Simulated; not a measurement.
**Molecular dynamics, with input and output: SnH4ClF (part 1 of 5)**

- system: SnH4ClF
- method: RKS BLYP/def2-SVP

It belongs to a series of runs on one base structure; here: dynamics from the highest image of the converged band. Figures and captions count atoms from 1; the log counts them from 0 in places.

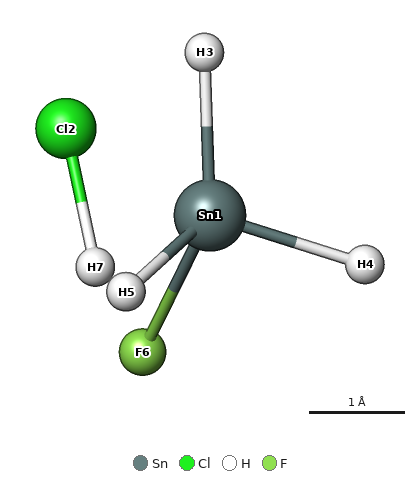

The starting structure (ball-and-stick view, seen at a tilt; atoms are numbered from 1 in the order of the input). Sticks mark near contacts. Bond lengths as drawn: Cl–H 1.51 Å, F–Sn 2.17 Å and H–Sn 1.73 Å.

## Results in brief

```json
{"quantity": "outcome", "value": "finished"}
{"quantity": "mean temperature over the second half", "value": "932 K"}
{"quantity": "trajectory", "value": "200 steps, 100 fs"}
{"quantity": "ensemble", "value": "nve"}
{"quantity": "temperature in the input", "value": "300.0 K"}
{"quantity": "time step", "value": "0.5 fs"}
{"quantity": "potential energy (last step)", "value": "−21127.9731 eV"}
{"quantity": "mean-field energy (last step)", "value": "−21127.9731 eV"}
{"quantity": "largest force (length of the vector) (last step)", "value": "1.290 eV/Å"}
{"quantity": "hardware", "value": "1 thread of AMD EPYC (Zen 5), 16 GiB of memory available, shared host"}
{"quantity": "wall time", "value": "2.4 min"}
{"quantity": "peak memory", "value": "0.15 GiB"}
```

## Notes

So short a trajectory is not equilibrated.

## Input
```yaml
crystal:
  periodic: [false, false, false]
  atoms:
    - { symbol: Sn, position_ang: [-0.226887, 4.0e-06, -0.220964] }
    - { symbol: Cl, position_ang: [-0.018435, -8.2e-05, 2.717231] }
    - { symbol: H, position_ang: [1.483802, 4.8e-05, 0.03936] }
    - { symbol: H, position_ang: [-0.719519, 1.473028, -0.981634] }
    - { symbol: H, position_ang: [-0.719499, -1.473077, -0.981531] }
    - { symbol: F, position_ang: [-2.022639, 7.4e-05, 0.992356] }
    - { symbol: H, position_ang: [-1.349825, 5.0e-06, 2.008784] }
basis:
  gaussian: { orbitals: def2-SVP }
hamiltonian:
  xc: blyp
md:
  timestep: 0.5
  n_steps: 200
  ensemble: nve
  temperature: 300.0
  initial_velocities: maxwell_boltzmann
  seed: 10153
```

Launch command:
```bash
dft run input.yaml --threads 1 --pin off --max-ram 2048MiB --backend cpu --events-out ev --progress --plain --runs-dir out
```

## Log
```
Engine: dft, x86_64-unknown-linux-gnu
Functional definition: BLYP
  parameter beta = 0.0042
  parameter a = 0.04918
  parameter b = 0.132
  parameter c = 0.2533
  parameter d = 0.349
  exchange = b88_x(beta = beta)
  correlation = lyp_c(a = a, b = b, c = c, d = d)
866 factors; their error is unknown
mean field evaluation 1: about -21125.1270 eV, gradient 3.5e1 eV
mean field evaluation 2: about -21114.2689 eV, gradient 8.9e1 eV
mean field evaluation 4: about -21127.4494 eV, gradient 4.9e0 eV
mean field evaluation 8: about -21127.4953 eV, gradient 9.2e-2 eV
mean field -21127.49529784 eV, -776.4211314651 hartree, gradient 3.8e-5 eV, S^2 0.000000; 0 other end points of the search recorded, 0 dependent functions left out
the calculation of the forces begins
reference -21127.49562808 eV, -776.4211436011 hartree; 26, 26 occupied and 52, 52 virtual orbitals, 866 factors
md step     0: t =     0.00 fs  T =   300.0 K  F+E_penalty+E_count = -21127.49529784 eV  E_kin = 0.193890 eV  conserved = -21127.30140785 eV  (24 SCF iters)
these checks for a lower state are left out or cut short: starts, cluster_reference, orbital_swaps, neighbouring_geometries, increment
866 factors; their error is unknown
mean field evaluation 16: about -21127.5178 eV, gradient 6.3e-1 eV
mean field -21127.49427430 eV, -776.4210938504 hartree, gradient 1.5e-5 eV, S^2 0.000000; 0 other end points of the search recorded, 0 dependent functions left out
the calculation of the forces begins
reference -21127.49460391 eV, -776.4211059636 hartree; 26, 26 occupied and 52, 52 virtual orbitals, 866 factors
md step     1: t =     0.50 fs  T =   298.4 K  F+E_penalty+E_count = -21127.49427430 eV  E_kin = 0.192871 eV  conserved = -21127.30140310 eV  (27 SCF iters)
[... from here on the SCF iterations and repeated set-up lines of each step are left out, up to the last step ...]
md step     2: t =     1.00 fs  T =   293.7 K  F+E_penalty+E_count = -21127.49120951 eV  E_kin = 0.189822 eV  conserved = -21127.30138777 eV  (27 SCF iters)
md step     3: t =     1.50 fs  T =   286.2 K  F+E_penalty+E_count = -21127.48634864 eV  E_kin = 0.184985 eV  conserved = -21127.30136317 eV  (26 SCF iters)
md step     4: t =     2.00 fs  T =   276.6 K  F+E_penalty+E_count = -21127.48008302 eV  E_kin = 0.178751 eV  conserved = -21127.30133183 eV  (27 SCF iters)
md step     5: t =     2.50 fs  T =   265.5 K  F+E_penalty+E_count = -21127.47291009 eV  E_kin = 0.171613 eV  conserved = -21127.30129724 eV  (27 SCF iters)
md step     6: t =     3.00 fs  T =   253.9 K  F+E_penalty+E_count = -21127.46537813 eV  E_kin = 0.164115 eV  conserved = -21127.30126335 eV  (27 SCF iters)
md step     7: t =     3.50 fs  T =   242.6 K  F+E_penalty+E_count = -21127.45802368 eV  E_kin = 0.156789 eV  conserved = -21127.30123428 eV  (27 SCF iters)
md step     8: t =     4.00 fs  T =   232.2 K  F+E_penalty+E_count = -21127.45130907 eV  E_kin = 0.150096 eV  conserved = -21127.30121320 eV  (27 SCF iters)
md step     9: t =     4.50 fs  T =   223.4 K  F+E_penalty+E_count = -21127.44557194 eV  E_kin = 0.144370 eV  conserved = -21127.30120208 eV  (27 SCF iters)
md step    10: t =     5.00 fs  T =   216.3 K  F+E_penalty+E_count = -21127.44099333 eV  E_kin = 0.139792 eV  conserved = -21127.30120088 eV  (27 SCF iters)
md step    11: t =     5.50 fs  T =   211.0 K  F+E_penalty+E_count = -21127.43759266 eV  E_kin = 0.136383 eV  conserved = -21127.30120942 eV  (27 SCF iters)
md step    12: t =     6.00 fs  T =   207.4 K  F+E_penalty+E_count = -21127.43524249 eV  E_kin = 0.134018 eV  conserved = -21127.30122473 eV  (27 SCF iters)
md step    13: t =     6.50 fs  T =   205.0 K  F+E_penalty+E_count = -21127.43370845 eV  E_kin = 0.132465 eV  conserved = -21127.30124356 eV  (26 SCF iters)
md step    14: t =     7.00 fs  T =   203.4 K  F+E_penalty+E_count = -21127.43269908 eV  E_kin = 0.131437 eV  conserved = -21127.30126249 eV  (27 SCF iters)
md step    15: t =     7.50 fs  T =   202.1 K  F+E_penalty+E_count = -21127.43191906 eV  E_kin = 0.130641 eV  conserved = -21127.30127852 eV  (27 SCF iters)
md step    16: t =     8.00 fs  T =   200.9 K  F+E_penalty+E_count = -21127.43111624 eV  E_kin = 0.129827 eV  conserved = -21127.30128939 eV  (27 SCF iters)
md step    17: t =     8.50 fs  T =   199.3 K  F+E_penalty+E_count = -21127.43011667 eV  E_kin = 0.128822 eV  conserved = -21127.30129420 eV  (25 SCF iters)
md step    18: t =     9.00 fs  T =   197.4 K  F+E_penalty+E_count = -21127.42884212 eV  E_kin = 0.127550 eV  conserved = -21127.30129241 eV  (27 SCF iters)
md step    19: t =     9.50 fs  T =   195.0 K  F+E_penalty+E_count = -21127.42731427 eV  E_kin = 0.126029 eV  conserved = -21127.30128541 eV  (27 SCF iters)
md step    20: t =    10.00 fs  T =   192.4 K  F+E_penalty+E_count = -21127.42564143 eV  E_kin = 0.124367 eV  conserved = -21127.30127428 eV  (27 SCF iters)
md step    21: t =    10.50 fs  T =   189.9 K  F+E_penalty+E_count = -21127.42399858 eV  E_kin = 0.122738 eV  conserved = -21127.30126072 eV  (27 SCF iters)
md step    22: t =    11.00 fs  T =   187.8 K  F+E_penalty+E_count = -21127.42260051 eV  E_kin = 0.121354 eV  conserved = -21127.30124650 eV  (27 SCF iters)
md step    23: t =    11.50 fs  T =   186.4 K  F+E_penalty+E_count = -21127.42167390 eV  E_kin = 0.120441 eV  conserved = -21127.30123323 eV  (27 SCF iters)
md step    24: t =    12.00 fs  T =   186.0 K  F+E_penalty+E_count = -21127.42143139 eV  E_kin = 0.120209 eV  conserved = -21127.30122215 eV  (27 SCF iters)
md step    25: t =    12.50 fs  T =   187.0 K  F+E_penalty+E_count = -21127.42205030 eV  E_kin = 0.120836 eV  conserved = -21127.30121437 eV  (27 SCF iters)
md step    26: t =    13.00 fs  T =   189.5 K  F+E_penalty+E_count = -21127.42365631 eV  E_kin = 0.122446 eV  conserved = -21127.30121045 eV  (27 SCF iters)
md step    27: t =    13.50 fs  T =   193.6 K  F+E_penalty+E_count = -21127.42631377 eV  E_kin = 0.125103 eV  conserved = -21127.30121058 eV  (27 SCF iters)
md step    28: t =    14.00 fs  T =   199.3 K  F+E_penalty+E_count = -21127.43002190 eV  E_kin = 0.128807 eV  conserved = -21127.30121462 eV  (27 SCF iters)
md step    29: t =    14.50 fs  T =   206.6 K  F+E_penalty+E_count = -21127.43471668 eV  E_kin = 0.133495 eV  conserved = -21127.30122209 eV  (27 SCF iters)
md step    30: t =    15.00 fs  T =   215.1 K  F+E_penalty+E_count = -21127.44027803 eV  E_kin = 0.139046 eV  conserved = -21127.30123239 eV  (27 SCF iters)
md step    31: t =    15.50 fs  T =   224.8 K  F+E_penalty+E_count = -21127.44654103 eV  E_kin = 0.145297 eV  conserved = -21127.30124446 eV  (27 SCF iters)
md step    32: t =    16.00 fs  T =   235.3 K  F+E_penalty+E_count = -21127.45331167 eV  E_kin = 0.152054 eV  conserved = -21127.30125722 eV  (27 SCF iters)
md step    33: t =    16.50 fs  T =   246.2 K  F+E_penalty+E_count = -21127.46038489 eV  E_kin = 0.159116 eV  conserved = -21127.30126935 eV  (27 SCF iters)
md step    34: t =    17.00 fs  T =   257.3 K  F+E_penalty+E_count = -21127.46756477 eV  E_kin = 0.166285 eV  conserved = -21127.30127965 eV  (27 SCF iters)
md step    35: t =    17.50 fs  T =   268.3 K  F+E_penalty+E_count = -21127.47468417 eV  E_kin = 0.173397 eV  conserved = -21127.30128711 eV  (27 SCF iters)
md step    36: t =    18.00 fs  T =   279.0 K  F+E_penalty+E_count = -21127.48162195 eV  E_kin = 0.180331 eV  conserved = -21127.30129077 eV  (25 SCF iters)
md step    37: t =    18.50 fs  T =   289.4 K  F+E_penalty+E_count = -21127.48831587 eV  E_kin = 0.187025 eV  conserved = -21127.30129052 eV  (27 SCF iters)
md step    38: t =    19.00 fs  T =   299.4 K  F+E_penalty+E_count = -21127.49476667 eV  E_kin = 0.193480 eV  conserved = -21127.30128659 eV  (27 SCF iters)
md step    39: t =    19.50 fs  T =   309.1 K  F+E_penalty+E_count = -21127.50103377 eV  E_kin = 0.199754 eV  conserved = -21127.30127999 eV  (27 SCF iters)
md step    40: t =    20.00 fs  T =   318.7 K  F+E_penalty+E_count = -21127.50722027 eV  E_kin = 0.205948 eV  conserved = -21127.30127221 eV  (27 SCF iters)
md step    41: t =    20.50 fs  T =   328.3 K  F+E_penalty+E_count = -21127.51345018 eV  E_kin = 0.212185 eV  conserved = -21127.30126508 eV  (27 SCF iters)
md step    42: t =    21.00 fs  T =   338.2 K  F+E_penalty+E_count = -21127.51984149 eV  E_kin = 0.218581 eV  conserved = -21127.30126005 eV  (27 SCF iters)
md step    43: t =    21.50 fs  T =   348.5 K  F+E_penalty+E_count = -21127.52648254 eV  E_kin = 0.225224 eV  conserved = -21127.30125818 eV  (27 SCF iters)
md step    44: t =    22.00 fs  T =   359.2 K  F+E_penalty+E_count = -21127.53341693 eV  E_kin = 0.232157 eV  conserved = -21127.30125948 eV  (27 SCF iters)
md step    45: t =    22.50 fs  T =   370.4 K  F+E_penalty+E_count = -21127.54064242 eV  E_kin = 0.239379 eV  conserved = -21127.30126313 eV  (27 SCF iters)
md step    46: t =    23.00 fs  T =   382.0 K  F+E_penalty+E_count = -21127.54812256 eV  E_kin = 0.246855 eV  conserved = -21127.30126785 eV  (27 SCF iters)
md step    47: t =    23.50 fs  T =   393.8 K  F+E_penalty+E_count = -21127.55580404 eV  E_kin = 0.254531 eV  conserved = -21127.30127272 eV  (27 SCF iters)
md step    48: t =    24.00 fs  T =   405.9 K  F+E_penalty+E_count = -21127.56362811 eV  E_kin = 0.262350 eV  conserved = -21127.30127797 eV  (27 SCF iters)
md step    49: t =    24.50 fs  T =   418.1 K  F+E_penalty+E_count = -21127.57152514 eV  E_kin = 0.270240 eV  conserved = -21127.30128518 eV  (27 SCF iters)
md step    50: t =    25.00 fs  T =   430.3 K  F+E_penalty+E_count = -21127.57938991 eV  E_kin = 0.278093 eV  conserved = -21127.30129671 eV  (26 SCF iters)
md step    51: t =    25.50 fs  T =   442.1 K  F+E_penalty+E_count = -21127.58704777 eV  E_kin = 0.285734 eV  conserved = -21127.30131401 eV  (27 SCF iters)
md step    52: t =    26.00 fs  T =   453.2 K  F+E_penalty+E_count = -21127.59423320 eV  E_kin = 0.292897 eV  conserved = -21127.30133646 eV  (27 SCF iters)
md step    53: t =    26.50 fs  T =   463.0 K  F+E_penalty+E_count = -21127.60060107 eV  E_kin = 0.299240 eV  conserved = -21127.30136081 eV  (27 SCF iters)
md step    54: t =    27.00 fs  T =   471.0 K  F+E_penalty+E_count = -21127.60577828 eV  E_kin = 0.304396 eV  conserved = -21127.30138180 eV  (27 SCF iters)
md step    55: t =    27.50 fs  T =   476.6 K  F+E_penalty+E_count = -21127.60944495 eV  E_kin = 0.308051 eV  conserved = -21127.30139394 eV  (25 SCF iters)
md step    56: t =    28.00 fs  T =   479.7 K  F+E_penalty+E_count = -21127.61141914 eV  E_kin = 0.310026 eV  conserved = -21127.30139330 eV  (27 SCF iters)
md step    57: t =    28.50 fs  T =   480.2 K  F+E_penalty+E_count = -21127.61171759 eV  E_kin = 0.310339 eV  conserved = -21127.30137875 eV  (27 SCF iters)
md step    58: t =    29.00 fs  T =   478.5 K  F+E_penalty+E_count = -21127.61057497 eV  E_kin = 0.309223 eV  conserved = -21127.30135183 eV  (27 SCF iters)
md step    59: t =    29.50 fs  T =   475.2 K  F+E_penalty+E_count = -21127.60842023 eV  E_kin = 0.307104 eV  conserved = -21127.30131628 eV  (27 SCF iters)
md step    60: t =    30.00 fs  T =   471.2 K  F+E_penalty+E_count = -21127.60581944 eV  E_kin = 0.304543 eV  conserved = -21127.30127683 eV  (27 SCF iters)
md step    61: t =    30.50 fs  T =   467.5 K  F+E_penalty+E_count = -21127.60340139 eV  E_kin = 0.302163 eV  conserved = -21127.30123836 eV  (27 SCF iters)
md step    62: t =    31.00 fs  T =   465.1 K  F+E_penalty+E_count = -21127.60178005 eV  E_kin = 0.300575 eV  conserved = -21127.30120523 eV  (27 SCF iters)
md step    63: t =    31.50 fs  T =   464.7 K  F+E_penalty+E_count = -21127.60148441 eV  E_kin = 0.300304 eV  conserved = -21127.30118082 eV  (27 SCF iters)
md step    64: t =    32.00 fs  T =   466.9 K  F+E_penalty+E_count = -21127.60290173 eV  E_kin = 0.301734 eV  conserved = -21127.30116801 eV  (27 SCF iters)
md step    65: t =    32.50 fs  T =   472.0 K  F+E_penalty+E_count = -21127.60623440 eV  E_kin = 0.305066 eV  conserved = -21127.30116838 eV  (27 SCF iters)
md step    66: t =    33.00 fs  T =   480.1 K  F+E_penalty+E_count = -21127.61147373 eV  E_kin = 0.310291 eV  conserved = -21127.30118267 eV  (27 SCF iters)
md step    67: t =    33.50 fs  T =   490.8 K  F+E_penalty+E_count = -21127.61838976 eV  E_kin = 0.317179 eV  conserved = -21127.30121048 eV  (27 SCF iters)
md step    68: t =    34.00 fs  T =   503.3 K  F+E_penalty+E_count = -21127.62654124 eV  E_kin = 0.325291 eV  conserved = -21127.30124991 eV  (27 SCF iters)
md step    69: t =    34.50 fs  T =   516.8 K  F+E_penalty+E_count = -21127.63531107 eV  E_kin = 0.334014 eV  conserved = -21127.30129668 eV  (27 SCF iters)
md step    70: t =    35.00 fs  T =   530.1 K  F+E_penalty+E_count = -21127.64397603 eV  E_kin = 0.342631 eV  conserved = -21127.30134455 eV  (26 SCF iters)
md step    71: t =    35.50 fs  T =   542.2 K  F+E_penalty+E_count = -21127.65181354 eV  E_kin = 0.350429 eV  conserved = -21127.30138429 eV  (26 SCF iters)
md step    72: t =    36.00 fs  T =   552.1 K  F+E_penalty+E_count = -21127.65824632 eV  E_kin = 0.356841 eV  conserved = -21127.30140565 eV  (26 SCF iters)
md step    73: t =    36.50 fs  T =   559.5 K  F+E_penalty+E_count = -21127.66300058 eV  E_kin = 0.361601 eV  conserved = -21127.30139931 eV  (27 SCF iters)
md step    74: t =    37.00 fs  T =   564.6 K  F+E_penalty+E_count = -21127.66623694 eV  E_kin = 0.364874 eV  conserved = -21127.30136252 eV  (26 SCF iters)
md step    75: t =    37.50 fs  T =   568.3 K  F+E_penalty+E_count = -21127.66858547 eV  E_kin = 0.367284 eV  conserved = -21127.30130169 eV  (26 SCF iters)
md step    76: t =    38.00 fs  T =   572.2 K  F+E_penalty+E_count = -21127.67103428 eV  E_kin = 0.369801 eV  conserved = -21127.30123348 eV  (27 SCF iters)
md step    77: t =    38.50 fs  T =   577.9 K  F+E_penalty+E_count = -21127.67466586 eV  E_kin = 0.373486 eV  conserved = -21127.30117984 eV  (27 SCF iters)
md step    78: t =    39.00 fs  T =   586.7 K  F+E_penalty+E_count = -21127.68032119 eV  E_kin = 0.379162 eV  conserved = -21127.30115870 eV  (27 SCF iters)
md step    79: t =    39.50 fs  T =   599.0 K  F+E_penalty+E_count = -21127.68833301 eV  E_kin = 0.387158 eV  conserved = -21127.30117460 eV  (27 SCF iters)
md step    80: t =    40.00 fs  T =   614.6 K  F+E_penalty+E_count = -21127.69845719 eV  E_kin = 0.397240 eV  conserved = -21127.30121755 eV  (27 SCF iters)
md step    81: t =    40.50 fs  T =   632.5 K  F+E_penalty+E_count = -21127.71002721 eV  E_kin = 0.408759 eV  conserved = -21127.30126864 eV  (27 SCF iters)
md step    82: t =    41.00 fs  T =   651.3 K  F+E_penalty+E_count = -21127.72224329 eV  E_kin = 0.420934 eV  conserved = -21127.30130976 eV  (27 SCF iters)
md step    83: t =    41.50 fs  T =   670.2 K  F+E_penalty+E_count = -21127.73445285 eV  E_kin = 0.433122 eV  conserved = -21127.30133073 eV  (27 SCF iters)
md step    84: t =    42.00 fs  T =   688.5 K  F+E_penalty+E_count = -21127.74631406 eV  E_kin = 0.444983 eV  conserved = -21127.30133073 eV  (27 SCF iters)
md step    85: t =    42.50 fs  T =   706.3 K  F+E_penalty+E_count = -21127.75781478 eV  E_kin = 0.456499 eV  conserved = -21127.30131591 eV  (27 SCF iters)
md step    86: t =    43.00 fs  T =   723.9 K  F+E_penalty+E_count = -21127.76918143 eV  E_kin = 0.467886 eV  conserved = -21127.30129522 eV  (26 SCF iters)
md step    87: t =    43.50 fs  T =   741.9 K  F+E_penalty+E_count = -21127.78073700 eV  E_kin = 0.479459 eV  conserved = -21127.30127789 eV  (27 SCF iters)
md step    88: t =    44.00 fs  T =   760.5 K  F+E_penalty+E_count = -21127.79275355 eV  E_kin = 0.491482 eV  conserved = -21127.30127157 eV  (27 SCF iters)
md step    89: t =    44.50 fs  T =   779.9 K  F+E_penalty+E_count = -21127.80532711 eV  E_kin = 0.504045 eV  conserved = -21127.30128178 eV  (27 SCF iters)
md step    90: t =    45.00 fs  T =   799.9 K  F+E_penalty+E_count = -21127.81828812 eV  E_kin = 0.516977 eV  conserved = -21127.30131149 eV  (27 SCF iters)
md step    91: t =    45.50 fs  T =   819.7 K  F+E_penalty+E_count = -21127.83115992 eV  E_kin = 0.529800 eV  conserved = -21127.30135949 eV  (27 SCF iters)
md step    92: t =    46.00 fs  T =   838.3 K  F+E_penalty+E_count = -21127.84318784 eV  E_kin = 0.541769 eV  conserved = -21127.30141840 eV  (27 SCF iters)
md step    93: t =    46.50 fs  T =   854.1 K  F+E_penalty+E_count = -21127.85346743 eV  E_kin = 0.551994 eV  conserved = -21127.30147327 eV  (27 SCF iters)
md step    94: t =    47.00 fs  T =   866.0 K  F+E_penalty+E_count = -21127.86118987 eV  E_kin = 0.559688 eV  conserved = -21127.30150234 eV  (25 SCF iters)
md step    95: t =    47.50 fs  T =   873.4 K  F+E_penalty+E_count = -21127.86597900 eV  E_kin = 0.564495 eV  conserved = -21127.30148389 eV  (27 SCF iters)
md step    96: t =    48.00 fs  T =   877.0 K  F+E_penalty+E_count = -21127.86821129 eV  E_kin = 0.566802 eV  conserved = -21127.30140896 eV  (27 SCF iters)
md step    97: t =    48.50 fs  T =   878.6 K  F+E_penalty+E_count = -21127.86912881 eV  E_kin = 0.567835 eV  conserved = -21127.30129396 eV  (27 SCF iters)
md step    98: t =    49.00 fs  T =   881.0 K  F+E_penalty+E_count = -21127.87056272 eV  E_kin = 0.569381 eV  conserved = -21127.30118200 eV  (27 SCF iters)
md step    99: t =    49.50 fs  T =   886.8 K  F+E_penalty+E_count = -21127.87426160 eV  E_kin = 0.573137 eV  conserved = -21127.30112488 eV  (27 SCF iters)
md step   100: t =    50.00 fs  T =   897.4 K  F+E_penalty+E_count = -21127.88110967 eV  E_kin = 0.579958 eV  conserved = -21127.30115153 eV  (27 SCF iters)
md step   101: t =    50.50 fs  T =   912.0 K  F+E_penalty+E_count = -21127.89069703 eV  E_kin = 0.589449 eV  conserved = -21127.30124804 eV  (27 SCF iters)
md step   102: t =    51.00 fs  T =   928.6 K  F+E_penalty+E_count = -21127.90153353 eV  E_kin = 0.600167 eV  conserved = -21127.30136607 eV  (27 SCF iters)
md step   103: t =    51.50 fs  T =   944.3 K  F+E_penalty+E_count = -21127.91177773 eV  E_kin = 0.610324 eV  conserved = -21127.30145358 eV  (27 SCF iters)
md step   104: t =    52.00 fs  T =   957.1 K  F+E_penalty+E_count = -21127.92003468 eV  E_kin = 0.618553 eV  conserved = -21127.30148199 eV  (27 SCF iters)
md step   105: t =    52.50 fs  T =   966.1 K  F+E_penalty+E_count = -21127.92581434 eV  E_kin = 0.624361 eV  conserved = -21127.30145328 eV  (26 SCF iters)
md step   106: t =    53.00 fs  T =   971.9 K  F+E_penalty+E_count = -21127.92952501 eV  E_kin = 0.628135 eV  conserved = -21127.30138994 eV  (27 SCF iters)
md step   107: t =    53.50 fs  T =   976.0 K  F+E_penalty+E_count = -21127.93213294 eV  E_kin = 0.630811 eV  conserved = -21127.30132163 eV  (27 SCF iters)
md step   108: t =    54.00 fs  T =   980.1 K  F+E_penalty+E_count = -21127.93470118 eV  E_kin = 0.633427 eV  conserved = -21127.30127379 eV  (27 SCF iters)
md step   109: t =    54.50 fs  T =   985.2 K  F+E_penalty+E_count = -21127.93798175 eV  E_kin = 0.636719 eV  conserved = -21127.30126287 eV  (27 SCF iters)
```
